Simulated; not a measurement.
# [C3H5O2]− (SMILES CCC(=O)[O-]) at r2SCAN0/6-31G(d) (spherical functions)

What is the energy change on altering one bond length of [C3H5O2]− at r2SCAN0/6-31G* (spherical functions)? 

Program for the calculation: unnamed code.

2 further runs of the same task are left out: 2 set aside as unsound or not needed. Runs told in other sessions of the task aren't counted.

## Step 1: Starting point

[C3H5O2]−: 10 atoms, total charge -1, spin state singlet. As SMILES, `CCC(=O)[O-]`. The coordinates come from a PBE0-D4/def2-TZVPD relaxation. This is one conformer, not always the lowest.

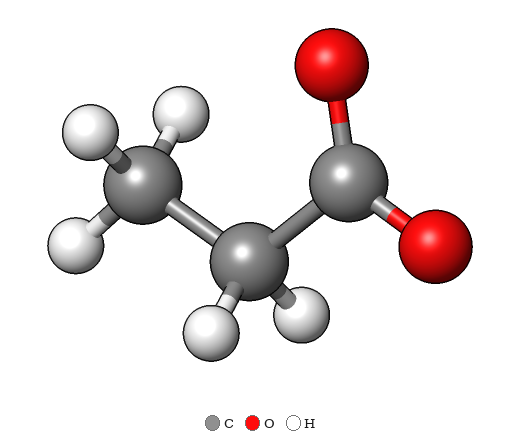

Viewed from a chosen angle; carbon grey, oxygen red, hydrogen white.

## Step 2: The energy at r2SCAN0/6-31G(d) (spherical functions)

Contents of in.yaml:

```yaml
crystal:
  periodic: [false, false, false]
  atoms:
    - {symbol: C, position_ang: [-0.904030, -0.503750, 0.589360]}
    - {symbol: C, position_ang: [0.519110, -0.187250, 0.169870]}
    - {symbol: C, position_ang: [0.655660, 0.868570, -0.963710]}
    - {symbol: O, position_ang: [1.832250, 1.125230, -1.295700]}
    - {symbol: O, position_ang: [-0.407240, 1.342050, -1.417300]}
    - {symbol: H, position_ang: [-1.412780, 0.398650, 0.936860]}
    - {symbol: H, position_ang: [-1.482320, -0.874440, -0.260340]}
    - {symbol: H, position_ang: [-0.938970, -1.254600, 1.390110]}
    - {symbol: H, position_ang: [1.103910, 0.178550, 1.022160]}
    - {symbol: H, position_ang: [1.034400, -1.093030, -0.171310]}
basis:
  gaussian:
    orbitals: 6-31G_st_-spherical.json
total_charge: -1
hamiltonian:
  xc: {name: r2SCAN0}
accuracy: high
output:
  orbitals: {seedname: orbitals}
```

The basis set 6-31G* is read from a file made from the Basis Set Exchange's data (not shown).

Launch:

```sh
$ dft run in.yaml --threads 1 --pin off --max-ram 3480MiB --events-out events.jsonl --progress --plain --runs-dir runs
```

Standard output:

```text
Warning: RAYON_NUM_THREADS=1 ignored (pool sized by the plan → 1); use --threads N
Functional definition: r2SCAN0
  name "r2SCAN0"
  parameter a = 0.25
  parameter k0 = 0.174
  parameter k1 = 0.065
  parameter a1 = 4.9479
  exchange = (1 - a)*r2scan_x(k0 = k0, k1 = k1, a1 = a1) + a*exact_x
  correlation = r2scan_c
1932 factors; integrals over basis functions are off by at most 3.1e-9 eV
mean field evaluation 1: about -7278.9988 eV, gradient 4.2e1 eV
mean field evaluation 2: about -7276.8712 eV, gradient 5.6e1 eV
mean field evaluation 4: about -7282.3222 eV, gradient 1.5e0 eV
mean field evaluation 8: about -7282.6418 eV, gradient 3.1e-1 eV
mean field evaluation 16: about -7282.6420 eV, gradient 3.2e-5 eV
mean field -7282.64201059 eV, -267.6321575371 hartree, gradient 5.6e-8 eV, S^2 0.000000; 0 other end points of the search recorded, 0 dependent functions left out
reference -7282.64201094 eV, -267.6321575499 hartree; 20, 20 occupied and 60, 60 virtual orbitals, 1932 factors
Total energy: -7282.64201094 eV, -267.6321575499 hartree
```

Wall time 11 s (1 thread of Arm Neoverse V2, shared host); peak memory 0.31 GiB.

## Step 3: The distorted shape

Contents of run.yaml:

```yaml
crystal:
  periodic: [false, false, false]
  atoms:
    - {symbol: C, position_ang: [-0.730547, -0.392545, 0.844264]}
    - {symbol: C, position_ang: [0.692593, -0.076045, 0.424774]}
    - {symbol: C, position_ang: [0.829143, 0.979775, -0.708806]}
    - {symbol: O, position_ang: [2.005733, 1.236435, -1.040796]}
    - {symbol: O, position_ang: [-0.233757, 1.453255, -1.162396]}
    - {symbol: H, position_ang: [-1.239297, 0.509855, 1.191764]}
    - {symbol: H, position_ang: [-1.482320, -0.874440, -0.260340]}
    - {symbol: H, position_ang: [-0.765487, -1.143395, 1.645014]}
    - {symbol: H, position_ang: [1.277393, 0.289755, 1.277064]}
    - {symbol: H, position_ang: [1.207883, -0.981825, 0.083594]}
basis:
  gaussian:
    orbitals: 6-31G_st_-spherical.json
total_charge: -1
hamiltonian:
  xc: {name: r2SCAN0}
accuracy: high
output: {orbitals: {seedname: orbitals}}
```

The basis set 6-31G* is read from a file made from the Basis Set Exchange's data (not shown).

Launch:

```sh
$ dft run run.yaml --threads 1 --pin off --max-ram 3480MiB --events-out events.jsonl --progress --plain --runs-dir runs
```

Standard output:

```text
Warning: RAYON_NUM_THREADS=1 ignored (pool sized by the plan → 1); use --threads N
Functional definition: r2SCAN0
  name "r2SCAN0"
  parameter a = 0.25
  parameter k0 = 0.174
  parameter k1 = 0.065
  parameter a1 = 4.9479
  exchange = (1 - a)*r2scan_x(k0 = k0, k1 = k1, a1 = a1) + a*exact_x
  correlation = r2scan_c
1934 factors; integrals over basis functions are off by at most 2.9e-9 eV
mean field evaluation 1: about -7278.1592 eV, gradient 4.1e1 eV
mean field evaluation 2: about -7275.9196 eV, gradient 5.6e1 eV
mean field evaluation 4: about -7281.2891 eV, gradient 1.6e0 eV
mean field evaluation 8: about -7281.5961 eV, gradient 2.9e-1 eV
mean field evaluation 16: about -7281.5963 eV, gradient 3.4e-5 eV
mean field -7281.59630924 eV, -267.5937287211 hartree, gradient 2.7e-8 eV, S^2 0.000000; 0 other end points of the search recorded, 0 dependent functions left out
reference -7281.59630959 eV, -267.5937287342 hartree; 20, 20 occupied and 60, 60 virtual orbitals, 1934 factors
Total energy: -7281.59630959 eV, -267.5937287342 hartree
```

It took 12 s on 1 thread of Arm Neoverse V2, shared host; peak memory 0.31 GiB.

## Step 4: Outcome

At r2SCAN0/6-31G* (spherical functions):

```
                                                              quantity          value
                                             first shape: total energy  -267.63216 Eh
                                              first shape: HOMO energy       -0.53 eV
                                              first shape: LUMO energy        7.88 eV
    first shape: HOMO–LUMO gap (to an unbound level, set by the basis)        8.41 eV
                                         distorted shape: total energy  -267.59373 Eh
                                          distorted shape: HOMO energy       -0.56 eV
                                          distorted shape: LUMO energy        6.33 eV
distorted shape: HOMO–LUMO gap (to an unbound level, set by the basis)        6.89 eV
     energy change with the C1–H7 bond stretched from 1.093 to 1.420 Å       1.046 eV
```

**Reading.** With the C1–H7 bond stretched from 1.093 to 1.420 Å the energy rises by 1.05 eV (101 kJ/mol). The first shape isn't relaxed at this level, so the change isn't measured from a minimum.
